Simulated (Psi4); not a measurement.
# B3LYP/6-31G(d) (spherical functions) run of C3H5Cl (SMILES C=C(C)Cl)

What is the vertical singlet–triplet gap of C3H5Cl at B3LYP/6-31G* (spherical functions)? 

The results are computed with Psi4 1.11.

1 further run of the same task is left out (set aside as unsound or not needed). Runs told in other sessions of the task aren't counted.

### Step 1. The molecule

The species is C3H5Cl (9 atoms), meant as a singlet with charge 0. SMILES: `C=C(C)Cl`. Geometry: relaxed at PBE0-D4/def2-TZVP.

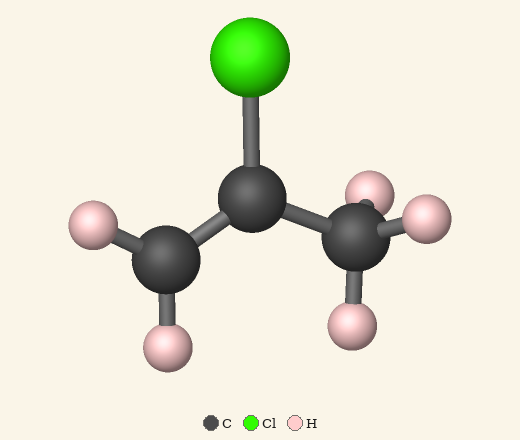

The structure, seen from a chosen angle (carbon dark grey, chlorine green, hydrogen pink).

### Step 2. A single-point energy at B3LYP/6-31G(d) (spherical functions)

Contents of c3h5cl_ase.py:

```python
import numpy as np
from ase.calculators.psi4 import Psi4
from ase import Atoms

a = Atoms(['C', 'C', 'C', 'Cl', 'H', 'H', 'H', 'H', 'H'], positions=[
    [-0.231310, 1.302260, -0.474160],
    [-0.190530, -0.019610, -0.427330],
    [0.323140, -0.847030, 0.695450],
    [-0.777200, -0.951810, -1.773520],
    [-0.621600, 1.834610, -1.330690],
    [0.135450, 1.878140, 0.367040],
    [-0.459760, -1.507750, 1.076110],
    [1.148070, -1.480680, 0.360190],
    [0.673750, -0.208140, 1.506920],
])
calc = Psi4(atoms=a, method='b3lyp', basis='6-31G*', memory='2200MB', num_threads=1, charge=0, multiplicity=1, label='psi4-calc')
calc.psi4.set_options({'puream': True, 'e_convergence': 1e-09, 'd_convergence': 1e-08, 'scf_type': 'pk', 'dft_radial_points': 99, 'dft_spherical_points': 590})
a.calc = calc

print(f'energy: {a.get_potential_energy():.6f} eV')
```

Command:

```sh
$ python c3h5cl_ase.py
```

psi4-calc.dat:

```text
[...]
  Running in c1 symmetry.
[...]
  Nuclear repulsion =  149.772381424033114
[...]
  Multiplicity = 1
[...]
  Nalpha       = 20
  Nbeta        = 20
[...]
    Number of basis functions: 70
[...]
   @RKS iter   1:  -577.23608097265731   -1.58056e-01   9.89468e-03 DIIS/ADIIS
[...]
   @RKS iter  11:  -577.50062047817244   -1.39835e-11   9.00158e-09 DIIS
[...]
    Orbital Energies [Eh]
    ---------------------
    Doubly Occupied:
       1A   -101.522550     2A    -10.245603     3A    -10.188905
       4A    -10.181884     5A     -9.455620     6A     -7.218428
       7A     -7.209224     8A     -7.208733     9A     -0.879804
      10A     -0.764457    11A     -0.706661    12A     -0.546891
      13A     -0.477771    14A     -0.454152    15A     -0.436587
      16A     -0.393060    17A     -0.375448    18A     -0.344482
      19A     -0.307036    20A     -0.251784
[...]
  @RKS Final Energy:  -577.50062047817244
   => Energetics <=
    Nuclear Repulsion Energy =            149.7723814240331137
    One-Electron Energy =               -1089.4691377415640545
    Two-Electron Energy =                 399.6516598696006213
    DFT Exchange-Correlation Energy =     -37.4555240302421026
    Empirical Dispersion Energy =           0.0000000000000000
    VV10 Nonlocal Energy =                  0.0000000000000000
    Total Energy =                       -577.5006204781724364
[...]
 Multipole Moments:
 ------------------------------------------------------------------------------------
     Multipole            Electronic (a.u.)      Nuclear  (a.u.)        Total (a.u.)
 ------------------------------------------------------------------------------------
 L = 1.  Multiply by 2.5417464519 to convert [e a0] to [Debye]
 Dipole X            :         -2.6463392            2.8962868            0.2499476
 Dipole Y            :         -2.4989772            2.7217043            0.2227271
 Dipole Z            :         -6.0133031            6.5806737            0.5673706
 Magnitude           :                                                    0.6587796
[...]
```

On the terminal:

```text
energy: -15714.592313 eV
```

It took 9.9 s on 1 thread of Intel Xeon 6975P-C (Granite Rapids), shared host; peak memory 1.2 GiB.

### Step 3. The triplet: energy and gradient at UB3LYP/6-31G(d) (spherical functions)

Contents of c3h5cl.xyz:

```xyz
9
C3H5Cl
C     -0.231310     1.302260    -0.474160
C     -0.190530    -0.019610    -0.427330
C      0.323140    -0.847030     0.695450
Cl    -0.777200    -0.951810    -1.773520
H     -0.621600     1.834610    -1.330690
H      0.135450     1.878140     0.367040
H     -0.459760    -1.507750     1.076110
H      1.148070    -1.480680     0.360190
H      0.673750    -0.208140     1.506920
```

Contents of job.py:

```python
import psi4

psi4.set_memory(2200000000)
psi4.set_num_threads(1)
psi4.set_output_file('output.dat', False)

with open('c3h5cl.xyz') as f:
    atoms = ''.join(f.readlines()[2:])
mol = psi4.geometry('0 3\n' + atoms + 'symmetry c1\nno_reorient\nno_com')

psi4.set_options({
    'basis': '6-31G*',
    'reference': 'uks',
    'puream': True,
    'e_convergence': 1e-09,
    'd_convergence': 1e-08,
    'scf_type': 'pk',
    'dft_radial_points': 99,
    'dft_spherical_points': 590,
    'maxiter': 100,
})

E, wfn = psi4.gradient("b3lyp", molecule=mol, return_wfn=True)
psi4.oeprop(wfn, "WIBERG_LOWDIN_INDICES", "MAYER_INDICES", "DIPOLE")
print('gradient / Eh bohr^-1')
print(E.np.round(6))
print(f'energy = {wfn.energy():.10f} Eh')
```

Command:

```sh
$ python job.py
```

output.dat, cut to the lines that bear on the results:

```text
[...]
  Running in c1 symmetry.
[...]
  Nuclear repulsion =  149.772381424033114
[...]
  Multiplicity = 3
[...]
  Nalpha       = 21
  Nbeta        = 19
[...]
    Number of basis functions: 70
[...]
   @UKS iter   1:  -576.87976167270403    1.98263e-01   1.22972e-02 DIIS/ADIIS
[...]
   @UKS iter  14:  -577.34144765262499   -3.06954e-12   8.36181e-09 DIIS
[...]
   @S^2 Observed:                2.006798931E+00
[...]
  @UKS Final Energy:  -577.34144765262499
   => Energetics <=
    Nuclear Repulsion Energy =            149.7723814240331137
    One-Electron Energy =               -1089.1853403131972300
    Two-Electron Energy =                 399.5652971291267477
    DFT Exchange-Correlation Energy =     -37.4937858925878231
    Empirical Dispersion Energy =           0.0000000000000000
    VV10 Nonlocal Energy =                  0.0000000000000000
    Total Energy =                       -577.3414476526252201
  UHF NO Occupations:
  HONO-2 :   19  A 1.9986151
  HONO-1 :   20  A 1.0000000
[...]
  -Total Gradient:
     Atom            X                  Y                   Z
    ------   -----------------  -----------------  -----------------
       1        0.008380701751    -0.196984855416     0.012184547074
       2       -0.007967861225     0.204779790913    -0.011087678394
       3        0.003190060975    -0.006825644097     0.006917992169
       4        0.001212732706    -0.004987150873     0.002569855854
       5       -0.000473907094    -0.003144579492    -0.001178576849
       6        0.000564134942    -0.002803710609     0.001178338403
       7        0.001880105641     0.005282518056    -0.005467576134
       8       -0.005499660772     0.005179678832    -0.002214629385
       9       -0.001284530792    -0.000494244508    -0.002898237514
[...]
 Multipole Moments:
 ------------------------------------------------------------------------------------
[...]
```

Standard output:

```text
gradient / Eh bohr^-1
[[ 0.008381 -0.196985  0.012185]
 [-0.007968  0.20478  -0.011088]
 [ 0.00319  -0.006826  0.006918]
 [ 0.001213 -0.004987  0.00257 ]
 [-0.000474 -0.003145 -0.001179]
 [ 0.000564 -0.002804  0.001178]
 [ 0.00188   0.005283 -0.005468]
 [-0.0055    0.00518  -0.002215]
 [-0.001285 -0.000494 -0.002898]]
energy = -577.3414476526 Eh
```

It took 21 s on 1 thread of Intel Xeon 6975P-C (Granite Rapids), shared host; peak memory 1.1 GiB.

### Step 4. Results

Level: B3LYP/6-31G* (spherical functions).

| quantity | value |
| --- | --- |
| singlet: total energy | -577.50062 Eh |
| singlet: dipole moment | 1.67 D |
| singlet: HOMO energy | -6.85 eV |
| singlet: LUMO energy | 0.26 eV |
| singlet: HOMO–LUMO gap | 7.11 eV |
| triplet: total energy | -577.34145 Eh |
| triplet: dipole moment | 1.35 D |
| triplet: HOMO energy (highest over α and β) | -2.64 eV |
| triplet: ⟨S²⟩ | 2.007 |
| triplet: largest force on an atom | 10.554 eV/Å |
| vertical energy of the triplet above the singlet | 4.331 eV |

At this shape the triplet lies 4.33 eV (100 kcal/mol) above the singlet. With no_com the log's rotational constants are taken about the origin, not the centre of mass, so they aren't the molecule's.
